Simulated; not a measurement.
# Ge wire along [111], 24 atoms a period, H-terminated: bands under strain, part 2 of 3

Wanted: the relaxed geometry and the bands of the Ge wire along [111], 24 atoms a period, H-terminated.

DFT PBE, plane waves, PAW; relaxation of a wire's period (the session's first sound run).

So far. Step 2 (Relaxation of atoms and period): The cell's length comes to 9.955 Å with spin left out.

## (3) The wire at its relaxed period

This step: DFT PBE, plane waves, PAW; bands of a perfect wire.

At the relaxed period the bands are computed along the axis; those that cross an energy going forward count the channels that a perfect wire would open there.

Input file input.yaml:

```yaml
crystal:
  lattice:
    - [15.457, 0.0, 0.0]
    - [0.0, 16.796, 0.0]
    - [0.0, 0.0, 9.9553468187]
  atoms:
    - { symbol: Ge, position: [0.305801996, 0.498843416, 0.001355414] }
    - { symbol: Ge, position: [0.43402585, 0.706739592, 0.00280413] }
    - { symbol: Ge, position: [0.305801996, 0.501156584, 0.248644586] }
    - { symbol: Ge, position: [0.43402585, 0.293260408, 0.24719587] }
    - { symbol: Ge, position: [0.434201924, 0.706865285, 0.249157158] }
    - { symbol: Ge, position: [0.565135343, 0.499894217, 0.24977842] }
    - { symbol: H, position: [0.223037829, 0.681745365, 0.281690081] }
    - { symbol: H, position: [0.645518023, 0.681380447, 0.283109018] }
    - { symbol: H, position: [0.696622314, 0.344933899, 0.283546872] }
    - { symbol: H, position: [0.776989128, 0.473716983, 0.282935955] }
    - { symbol: H, position: [0.223607064, 0.457207913, 0.300231695] }
    - { symbol: H, position: [0.353301655, 0.248600763, 0.300392746] }
    - { symbol: H, position: [0.434514729, 0.794099937, 0.301636679] }
    - { symbol: H, position: [0.514673783, 0.248264234, 0.299784126] }
    - { symbol: Ge, position: [0.30527956, 0.638370546, 0.334176188] }
    - { symbol: Ge, position: [0.434587846, 0.43053382, 0.333554095] }
    - { symbol: Ge, position: [0.563065593, 0.637842589, 0.334687921] }
    - { symbol: Ge, position: [0.694601721, 0.431706957, 0.33613589] }
    - { symbol: Ge, position: [0.305485864, 0.638450061, 0.580530739] }
    - { symbol: Ge, position: [0.434387518, 0.430638639, 0.583111079] }
    - { symbol: Ge, position: [0.565240401, 0.636686224, 0.581975306] }
    - { symbol: Ge, position: [0.694630157, 0.431501347, 0.582491094] }
    - { symbol: H, position: [0.222817722, 0.403328897, 0.616877681] }
    - { symbol: H, position: [0.30382055, 0.274884565, 0.616270321] }
    - { symbol: H, position: [0.564988003, 0.275831423, 0.616445475] }
    - { symbol: H, position: [0.776563981, 0.612367557, 0.615020664] }
    - { symbol: H, position: [0.222817722, 0.596671103, 0.633122319] }
    - { symbol: H, position: [0.30382055, 0.725115435, 0.633729679] }
    - { symbol: H, position: [0.564988003, 0.724168577, 0.633554525] }
    - { symbol: H, position: [0.776563981, 0.387632443, 0.634979336] }
    - { symbol: Ge, position: [0.305485864, 0.361549939, 0.669469261] }
    - { symbol: Ge, position: [0.434387518, 0.569361361, 0.666888921] }
    - { symbol: Ge, position: [0.565240401, 0.363313776, 0.668024694] }
    - { symbol: Ge, position: [0.694630157, 0.568498653, 0.667508906] }
    - { symbol: Ge, position: [0.30527956, 0.361629454, 0.915823812] }
    - { symbol: Ge, position: [0.434587846, 0.56946618, 0.916445905] }
    - { symbol: Ge, position: [0.563065593, 0.362157411, 0.915312079] }
    - { symbol: Ge, position: [0.694601721, 0.568293043, 0.91386411] }
    - { symbol: H, position: [0.223607064, 0.542792087, 0.949768305] }
    - { symbol: H, position: [0.353301655, 0.751399237, 0.949607254] }
    - { symbol: H, position: [0.434514729, 0.205900063, 0.948363321] }
    - { symbol: H, position: [0.514673783, 0.751735766, 0.950215874] }
    - { symbol: H, position: [0.223037829, 0.318254635, 0.968309919] }
    - { symbol: H, position: [0.645518023, 0.318619553, 0.966890982] }
    - { symbol: H, position: [0.696622314, 0.655066101, 0.966453128] }
    - { symbol: H, position: [0.776989128, 0.526283017, 0.967064045] }
    - { symbol: Ge, position: [0.434201924, 0.293134715, 0.000842842] }
    - { symbol: Ge, position: [0.565135343, 0.500105783, 0.00022158] }
kpoints:
  mp_grid: { grid: [1, 1, 9] }
  band_path: { path: ["Γ", Z], npoints: 90 }
scf:
  occupations: { method: fermi_dirac, width: 0.05 }
hamiltonian:
  xc: pbe
output:
  dos: { e_range: [-5, 4] }
  write_potential: true
  write_density: true
  volumetric_format: npy
```

Launch:

```sh
$ dft run input.yaml --threads 4 --pin off --max-ram 16384MiB --backend cpu --events-out ev --progress --plain --runs-dir out
```

Numbers of over 12 decimals in the logs are rounded to 6 here.

Output:

```text
[...]
Crystal: 48 atoms, lattice volume = 2584.565 Å³
Basis set: ecut = 420 eV, 50571 PW (Γ)
Bands: 228, of which v1, the nominal top of the filled ones, is band 180 counted from 1 (179 counted from 0)
Symmetry: 2 space group operations
[...]
k-points: 5 of 9
[...]
SCF iter   1: F=—  HF=-103455.239194 eV  |F-HF|=—  |Δ(HF+E_count)|=         —  Δρ=1.16e-3  dr2=4.80e-2  ethr=1.77e-3  ⟨swp⟩=6.6  Hψ=4651  notcnv=0  defer=46
[...]
SCF iter   8: F=-103455.249287 eV  HF=-103455.249287 eV  |F-HF|=8.47e-8  |Δ(HF+E_count)|=   8.35e-7  Δρ=1.41e-6  dr2=6.04e-8  ethr=2.78e-11  ⟨swp⟩=11.2  Hψ=5032  notcnv=0
SCF 1 converged in 8 iterations: F = -103455.249287 eV  dr2 = 6.04e-8
[...]
NSCF: frozen V_eff on 91 k-points
WARN: pass on a band path, mesh or list of k-points: the 91 k-points are solved 12 at a time at the most, because the 14.40 GiB of host memory that the pass is priced against does not hold them all with the solver's workspace as planned. The pass can take longer, above all where fewer k-points are solved at a time than the run has threads. As a rule a larger memory budget leaves room for more at once. The budget is what a run with no `--max-ram-frac` typed is planned for, 0.8 of the host's memory or its container's limit. More memory there lifts it, and so does a share over 0.88 that is typed (of such a share the budget is ten elevenths): [rest of the remark cut]
WARN: The output density's exchange-correlation potential varies sharply where the density is thin. Do not read a vacuum level from v_tot or v_xc, or from such a field of the output density. On a cell that repeats whose density bears no net charge and no dipole along the vacuum's axis use v_es (v_loc + v_h of the components); under efield.dipole_correction with no amplitude use v_es + v_field, which holds any externa [...]
SCF converged after 8 iterations
Free energy (F): -103455.249287 eV
[...]
Internal energy: -103455.249287 eV  (E = F + TS)
E sigma→0 (E₀):  -103455.249287 eV
Fermi energy:    -1.114293 eV
[...]
--- Band table (eV; the first three rows and the last of 5) ---
  k-point 0: bands = [... 176 lower, -3.2153, -3.0439, -3.0437, -2.3387, 0.2377, 0.4612, 0.4896, 0.4902, ... 44 higher]
  k-point 1: bands = [... 176 lower, -3.2125, -3.0820, -2.9760, -2.4141, 0.2392, 0.4307, 0.4401, 0.5015, ... 44 higher]
  k-point 2: bands = [... 176 lower, -3.2453, -3.0725, -2.9301, -2.6272, 0.2493, 0.3074, 0.4382, 0.5243, ... 44 higher]
  k-point 4: bands = [... 176 lower, -3.1791, -3.1129, -3.0588, -3.0012, 0.1865, 0.2169, 0.3310, 0.5165, ... 44 higher]
```

It took 45 min on 4 threads of Arm Neoverse V1, shared host; peak memory 12 GiB.

This step gave:

| Quantity | Value |
| --- | --- |
| band gap | 2.525 eV |

The electronic bands at the labelled points (eV, zero at the Fermi level; v1 is the highest filled band, c1 the lowest empty one):

```
point     v4     v3     v2     v1    c1    c2    c3    c4
    Γ  -2.10  -1.93  -1.93  -1.22  1.35  1.58  1.60  1.60
    Z  -2.06  -1.95  -1.94  -1.94  1.31  1.31  1.44  1.68
```

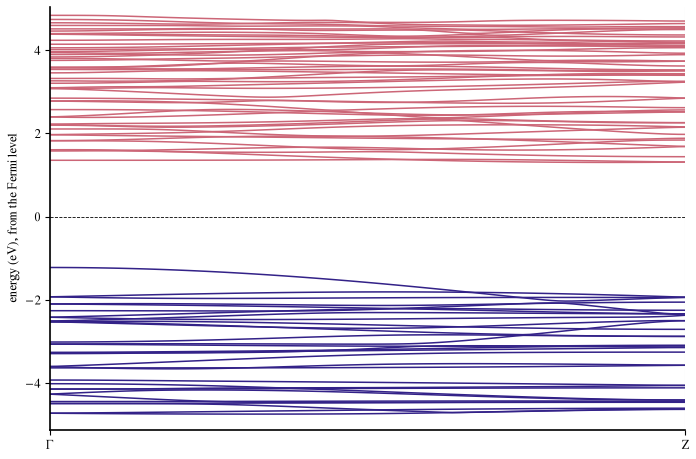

Electronic bands along the path; lines of filled and empty bands in two colours.

The gap is 2.53 eV, with spin left out.

The path shows an indirect gap of 2.53 eV (valence top at Γ, conduction bottom between Γ and Z). The least direct gap is 2.58 eV.

## (4) At a strained period, period over the relaxed period 0.96, k-mesh 1×1×7

This step: DFT PBE, plane waves, PAW; relaxation at a fixed period.

The period is set to 0.96 times the relaxed one and the atoms relax within it: strain changes bond lengths and angles, which shifts the bands against each other. Against the first PBE run of this kind, the mesh along the wire has 7 points against 9.

The cell differs from the one that the last finished run ended in (c 9.955 → 9.557 Å).

Changes to input.yaml since step 3:

```diff
@@ -4,3 +4,3 @@
     - [0.0, 16.796, 0.0]
-    - [0.0, 0.0, 9.9553468187]
+    - [0.0, 0.0, 9.5571329459]
   atoms:
@@ -55,3 +55,3 @@
 kpoints:
-  mp_grid: { grid: [1, 1, 9] }
+  mp_grid: { grid: [1, 1, 7] }
   band_path: { path: ["Γ", Z], npoints: 90 }
@@ -61,6 +61,6 @@
   xc: pbe
+relax:
+  max_steps: 40
+  f_tol: 0.02
 output:
-  dos: { e_range: [-5, 4] }
-  write_potential: true
-  write_density: true
-  volumetric_format: npy
+  stress: true
```

Output:

```text
Warning: output.stress: scf.convergence.dr2_threshold = 1e-7 eV (the SCF's general default) is looser than the 4.8e-9 eV advised for a printed stress (1e-10 eV for each atom of the cell: 48). What an SCF threshold leaves in a stress goes as its square root, and in the free energy as the threshold itself, and one threshold admits the most on a small cell: [figures from the program's tests cut] Every solve of this run  [...]
[...]
Crystal: 48 atoms, lattice volume = 2481.182 Å³
Basis set: ecut = 420 eV, 48449 PW (Γ), exchange–correlation on 216×240×128 points (8 copies of the dense FFT grid, shifted against one another)
Bands: 228, of which v1, the nominal top of the filled ones, is band 180 counted from 1 (179 counted from 0)
Symmetry: 2 space group operations
[...]
k-points: 4 of 7
[...]
SCF iter   1: F=—  HF=-103454.656030 eV  |F-HF|=—  |Δ(HF+E_count)|=         —  Δρ=1.15e-3  dr2=4.20e-2  ethr=1.77e-3  ⟨swp⟩=7.0  Hψ=3796  notcnv=0  defer=1
[...]
SCF iter   6: F=-103454.662968 eV  HF=-103454.662966 eV  |F-HF|=1.35e-6  |Δ(HF+E_count)|=   2.44e-5  Δρ=1.10e-5  dr2=4.17e-6  ethr=2.78e-9  ⟨swp⟩=3.0  Hψ=2725  notcnv=0
SCF 1 converged in 6 iterations: F = -103454.662968 eV  dr2 = 4.17e-6
[...]
relax step   1: F+E_penalty+E_count = -103454.66296779 eV  Δ(F+E_penalty+E_count) = +0.000e0 eV  max|allowed force component| = 6.446e-1 eV/Å  Δτ_max = 0.0000 Å  (6 SCF iters, dr2 threshold 1.00e-5 eV, accepted)
[...]
SCF iter   7: F=-103455.014607 eV  HF=-103455.014607 eV  |F-HF|=3.45e-7  |Δ(HF+E_count)|=   2.55e-7  Δρ=8.12e-6  dr2=1.68e-6  ethr=7.21e-9  ⟨swp⟩=4.0  Hψ=2377  notcnv=0
SCF 2 converged in 7 iterations: F = -103455.014607 eV  dr2 = 1.68e-6
[...]
relax step   2: F+E_penalty+E_count = -103455.01460734 eV  Δ(F+E_penalty+E_count) = -3.516e-1 eV  max|allowed force component| = 1.400e-1 eV/Å  Δτ_max = 0.1331 Å  (7 SCF iters, dr2 threshold 2.60e-5 eV, accepted)
SCF iter   1: F=—  HF=-103455.044446 eV  |F-HF|=—  |Δ(HF+E_count)|=         —  Δρ=2.19e-3  dr2=6.43e-2  ethr=2.20e-4  ⟨swp⟩=3.0  Hψ=1410  notcnv=0  defer=149
[...]
SCF iter   7: F=-103455.033901 eV  HF=-103455.033901 eV  |F-HF|=2.13e-8  |Δ(HF+E_count)|=   2.17e-7  Δρ=1.75e-6  dr2=6.77e-8  ethr=3.40e-10  ⟨swp⟩=4.0  Hψ=2512  notcnv=0
SCF 3 converged in 7 iterations: F = -103455.033901 eV  dr2 = 6.77e-8
[...]
relax step   3: F+E_penalty+E_count = -103455.03390135 eV  Δ(F+E_penalty+E_count) = -1.929e-2 eV  max|allowed force component| = 4.799e-2 eV/Å  Δτ_max = 0.0573 Å  (7 SCF iters, dr2 threshold 1.22e-6 eV, accepted)
SCF iter   1: F=—  HF=-103455.039799 eV  |F-HF|=—  |Δ(HF+E_count)|=         —  Δρ=6.40e-4  dr2=6.04e-3  ethr=1.67e-5  ⟨swp⟩=2.0  Hψ=1367  notcnv=0  defer=149
[...]
SCF iter   7: F=-103455.039123 eV  HF=-103455.039123 eV  |F-HF|=9.90e-10  |Δ(HF+E_count)|=   9.14e-9  Δρ=7.04e-7  dr2=1.48e-8  ethr=2.78e-11  ⟨swp⟩=4.0  Hψ=2559  notcnv=0
SCF 4 converged in 7 iterations: F = -103455.039123 eV  dr2 = 1.48e-8
relax step   4: F+E_penalty+E_count = -103455.03912288 eV  Δ(F+E_penalty+E_count) = -5.222e-3 eV  max|allowed force component| = 9.990e-3 eV/Å  Δτ_max = 0.0168 Å  (7 SCF iters, accepted)
[...]
the band table was solved once a step of the walk had ended and its energy, with any forces and stress, was formed, with the checks that follow a solve (4248 applications of the Hamiltonian). They found nothing against the state; the energy, forces and stress were not computed again (output.eigenvalues in the input reference)
[...]
SCF converged after 7 iterations
Free energy (F): -103455.039123 eV
[...]
Internal energy: -103455.039123 eV  (E = F + TS)
E sigma→0 (E₀):  -103455.039123 eV
Fermi energy:    -0.802611 eV
[...]
--- Forces (eV/Å), atoms counted from 1 ---
  atom   1  Ge    -0.00341563    -0.00772951     0.00543206
  atom   2  Ge     0.00017918    -0.00120576     0.00442031
  atom   3  Ge    -0.00341563     0.00772951    -0.00543206
  atom   4  Ge     0.00017918     0.00120576    -0.00442031
  atom   5  Ge    -0.00088427     0.00998977     0.00143980
  atom   6  Ge     0.00227112    -0.00052342    -0.00024492
  atom   7  H      0.00408021    -0.00304725     0.00603083
  atom   8  H     -0.00353123    -0.00008633     0.00016060
  atom   9  H      0.00172326     0.00438383    -0.00146046
  atom  10  H     -0.00303417     0.00049349     0.00054948
  atom  11  H      0.00183149     0.00300693    -0.00014668
  atom  12  H      0.00108082     0.00285326    -0.00053757
  atom  13  H      0.00061683    -0.00506069    -0.00603437
  atom  14  H     -0.00464618     0.00068278     0.00146547
  atom  15  Ge    -0.00820458     0.00575407    -0.00144056
  atom  16  Ge    -0.00069805    -0.00220595     0.00023600
  atom  17  Ge    -0.00496779     0.00683027     0.00542205
  atom  18  Ge    -0.00109457     0.00045588     0.00440178
  atom  19  Ge     0.00096584    -0.00072843    -0.00442994
  atom  20  Ge    -0.00156189    -0.00172476    -0.00024877
  atom  21  Ge     0.00838468    -0.00090946    -0.00541869
  atom  22  Ge     0.00909742    -0.00425297     0.00144739
  atom  23  H      0.00290762    -0.00364665    -0.00146183
  atom  24  H      0.00191691     0.00236019     0.00052224
  atom  25  H      0.00170057     0.00310165     0.00015789
  atom  26  H     -0.00470914    -0.00201461     0.00603763
  atom  27  H      0.00290762     0.00364665     0.00146183
  atom  28  H      0.00191691    -0.00236019    -0.00052224
  atom  29  H      0.00170057    -0.00310165    -0.00015789
  atom  30  H     -0.00470914     0.00201461    -0.00603763
  atom  31  Ge     0.00096584     0.00072843     0.00442994
  atom  32  Ge    -0.00156189     0.00172476     0.00024877
  atom  33  Ge     0.00838468     0.00090946     0.00541869
  atom  34  Ge     0.00909742     0.00425297    -0.00144739
  atom  35  Ge    -0.00820458    -0.00575407     0.00144056
  atom  36  Ge    -0.00069805     0.00220595    -0.00023600
  atom  37  Ge    -0.00496779    -0.00683027    -0.00542205
  atom  38  Ge    -0.00109457    -0.00045588    -0.00440178
  atom  39  H      0.00183149    -0.00300693     0.00014668
  atom  40  H      0.00108082    -0.00285326     0.00053757
  atom  41  H      0.00061683     0.00506069     0.00603437
  atom  42  H     -0.00464618    -0.00068278    -0.00146547
  atom  43  H      0.00408021     0.00304725    -0.00603083
  atom  44  H     -0.00353123     0.00008633    -0.00016060
  atom  45  H      0.00172326    -0.00438383     0.00146046
  atom  46  H     -0.00303417    -0.00049349    -0.00054948
  atom  47  Ge    -0.00088427    -0.00998977    -0.00143980
  atom  48  Ge     0.00227112     0.00052342     0.00024492
  max |Σ_I F_I| component: 1.69e-5 eV/Å
--- Stress (GPa, compression-positive) ---
       -0.003455       0.000000       0.000000
        0.000000      -0.001569       0.000029
        0.000000       0.000029       0.669920
  P = ⅓ Tr σ = 0.2216 GPa (2.216 kbar)
--- Band table (eV) ---
  k-point 0: bands = [... 176 lower, -3.0600, -2.8885, -2.8884, -2.0979, 0.7401, 0.7602, 0.7746, 0.7779, ... 44 higher]
  k-point 1: bands = [... 176 lower, -3.0177, -2.9633, -2.7884, -2.1886, 0.6859, 0.7234, 0.7245, 0.7477, ... 44 higher]
  k-point 2: bands = [... 176 lower, -3.0909, -2.9359, -2.7414, -2.4602, 0.6199, 0.6722, 0.6969, 0.7208, ... 44 higher]
  k-point 3: bands = [... 176 lower, -2.9313, -2.9264, -2.8803, -2.7864, 0.5634, 0.5888, 0.6593, 0.6852, ... 44 higher]
--- Relaxed structure (4 steps of the walk, 4 accepted, 0 SCFs on fresh bases) ---
  F+E_penalty+E_count = -103455.03912288 eV   max|allowed force component| = 9.990e-3 eV/Å
  atoms:
    - { symbol: Ge, position: [0.303793, 0.498146, -0.00239064] }
    - { symbol: Ge, position: [0.433042, 0.708941, -0.00409527] }
    - { symbol: Ge, position: [0.303793, 0.501854, 0.252391] }
    - { symbol: Ge, position: [0.433042, 0.291059, 0.254095] }
    - { symbol: Ge, position: [0.433204, 0.709466, 0.250447] }
    - { symbol: Ge, position: [0.565335, 0.500298, 0.252318] }
    - { symbol: H, position: [0.222174, 0.682815, 0.272107] }
    - { symbol: H, position: [0.644680, 0.682320, 0.270878] }
    - { symbol: H, position: [0.697246, 0.345550, 0.270487] }
    - { symbol: H, position: [0.777387, 0.474822, 0.269617] }
    - { symbol: H, position: [0.223144, 0.458345, 0.312465] }
    - { symbol: H, position: [0.352063, 0.248838, 0.313712] }
    - { symbol: H, position: [0.433940, 0.795323, 0.311218] }
    - { symbol: H, position: [0.513782, 0.248081, 0.312843] }
    - { symbol: Ge, position: [0.303330, 0.640468, 0.332886] }
    - { symbol: Ge, position: [0.434109, 0.430579, 0.331014] }
    - { symbol: Ge, position: [0.563415, 0.639791, 0.330944] }
    - { symbol: Ge, position: [0.697168, 0.431387, 0.329235] }
    - { symbol: Ge, position: [0.303903, 0.640333, 0.587430] }
    - { symbol: Ge, position: [0.434667, 0.430279, 0.585649] }
    - { symbol: Ge, position: [0.566901, 0.637938, 0.585724] }
    - { symbol: Ge, position: [0.697580, 0.430996, 0.583780] }
    - { symbol: H, position: [0.223087, 0.402528, 0.603824] }
    - { symbol: H, position: [0.304659, 0.274018, 0.602951] }
    - { symbol: H, position: [0.566288, 0.276030, 0.604210] }
    - { symbol: H, position: [0.778002, 0.612524, 0.605437] }
    - { symbol: H, position: [0.223087, 0.597472, 0.646176] }
    - { symbol: H, position: [0.304659, 0.725982, 0.647049] }
    - { symbol: H, position: [0.566288, 0.723970, 0.645790] }
    - { symbol: H, position: [0.778002, 0.387476, 0.644563] }
    - { symbol: Ge, position: [0.303903, 0.359667, 0.662570] }
    - { symbol: Ge, position: [0.434667, 0.569721, 0.664351] }
    - { symbol: Ge, position: [0.566901, 0.362062, 0.664276] }
    - { symbol: Ge, position: [0.697580, 0.569004, 0.666220] }
    - { symbol: Ge, position: [0.303330, 0.359532, 0.917114] }
    - { symbol: Ge, position: [0.434109, 0.569421, 0.918986] }
    - { symbol: Ge, position: [0.563415, 0.360209, 0.919056] }
    - { symbol: Ge, position: [0.697168, 0.568613, 0.920765] }
    - { symbol: H, position: [0.223144, 0.541655, 0.937535] }
    - { symbol: H, position: [0.352063, 0.751162, 0.936288] }
    - { symbol: H, position: [0.433940, 0.204677, 0.938782] }
    - { symbol: H, position: [0.513782, 0.751919, 0.937157] }
    - { symbol: H, position: [0.222174, 0.317185, 0.977893] }
    - { symbol: H, position: [0.644680, 0.317680, 0.979122] }
    - { symbol: H, position: [0.697246, 0.654450, 0.979513] }
    - { symbol: H, position: [0.777387, 0.525178, 0.980383] }
    - { symbol: Ge, position: [0.433204, 0.290534, -0.000447319] }
    - { symbol: Ge, position: [0.565335, 0.499702, -0.00231763] }
```

It took 45 min on 4 threads; peak memory 12 GiB.

Step by step:

```
step  energy less that of the first step (eV)  largest force component (eV/Å)
   1                                   0.0000                          0.6446
   2                                  -0.3516                          0.1400
   3                                  -0.3709                          0.0480
   4                                  -0.3762                          0.0100
```

Forces are held to the 2 operations that the run works with; a distortion that breaks them can't arise in this run.

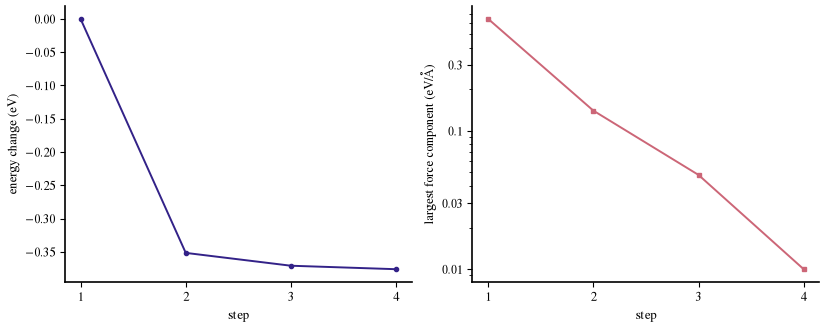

Energy and largest force along the relaxation.

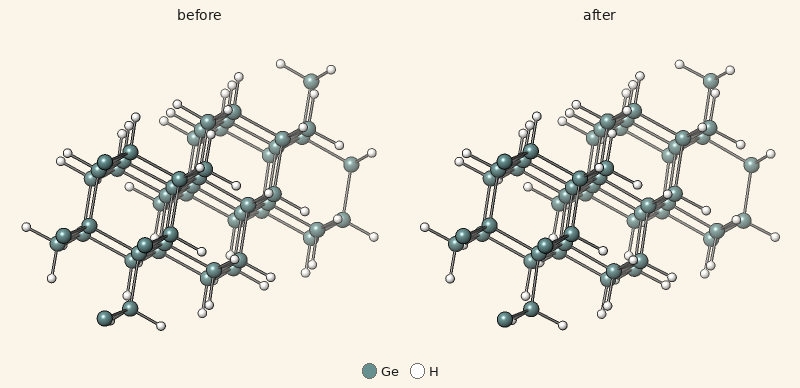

Before and after, at one scale.

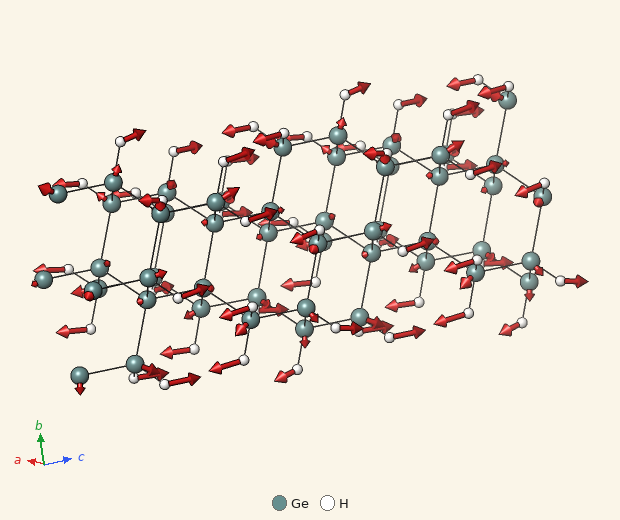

Displacements in the relaxation, exaggerated; the longest in the cell stands for 0.13 Å. 1×1×2 cells are drawn. Some periodic images of atoms are drawn too.

The atoms that moved most (Å):

```
atom      dx      dy      dz  length
 H46   0.006  -0.019   0.127   0.129
 H10   0.006   0.019  -0.127   0.129
 H12  -0.019   0.004   0.127   0.129
 H40  -0.019  -0.004  -0.127   0.129
 H24   0.013  -0.015  -0.127   0.129
 H28   0.013   0.015   0.127   0.129
 H45   0.010  -0.010   0.125   0.126
  H9   0.010   0.010  -0.125   0.126
```

This step gave:

- band gap: 2.659 eV

Electronic bands along the path, in eV, zero at the Fermi level; v1 is the highest filled band, c1 the lowest empty one:

```
point     v4     v3     v2     v1    c1    c2    c3    c4
    Γ  -2.26  -2.09  -2.09  -1.30  1.54  1.56  1.58  1.58
    Z  -2.21  -2.12  -2.04  -2.04  1.36  1.37  1.45  1.49
```

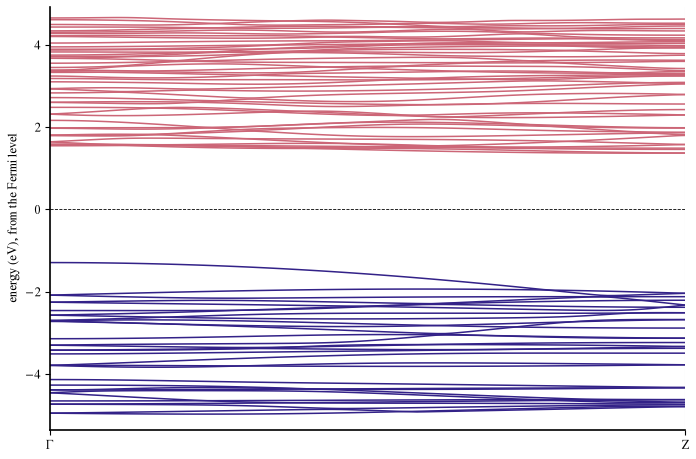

Electronic bands along the path; lines of filled and empty bands in two colours.

The gap is 2.66 eV, against 2.53 eV under PBE at the relaxed period.

(Continued in part 3 of 3.)

[Logs are printed without paths, hosts, clocks, repeated set-up lines and the standing remarks that a program may print on its own settings, such as how far it seeks lower states.]

[Hosts, paths, dates, database ids (printed as entryN), source tags and the programs' standing remarks are cut or masked in the printed files.]
